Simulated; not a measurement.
# States layer by layer in graphene on Co(0001)

The density of states of graphene on Co(0001), projected onto the atoms of each layer (PBE-D3(BJ), 30 × 30 k-points in the plane). Symbols along the top name the layers, the dashed line is the Fermi level. The brightest or darkest 1 % of values share one colour.

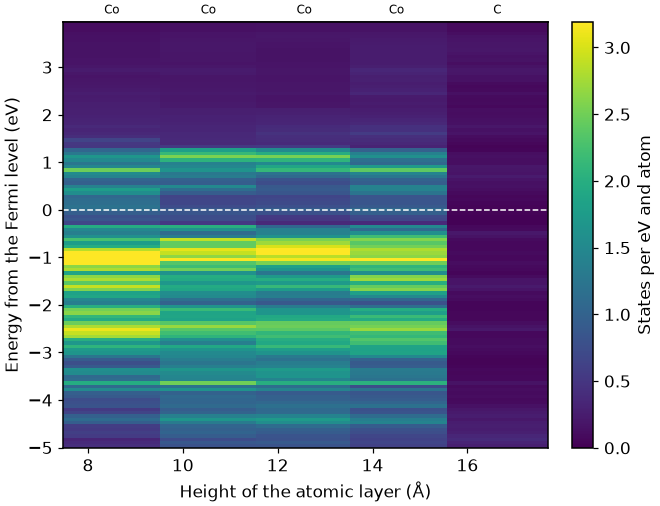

Within 1 eV of the Fermi level the Co layer at 8.5 Å has the most states, 1.59 per eV and atom, and the C layer at 16.6 Å the fewest, 0.10.

Unless a measurement is named, the values are calculated.

Run time: 44 s on 4 threads of Intel Xeon Platinum 8581C at 2.10GHz (Emerald Rapids), shared host (SCF and DOS, PBE-D3(BJ), spin-polarised, Co2C, 6 atoms, k-mesh 30×30×1, cutoff 420 eV).
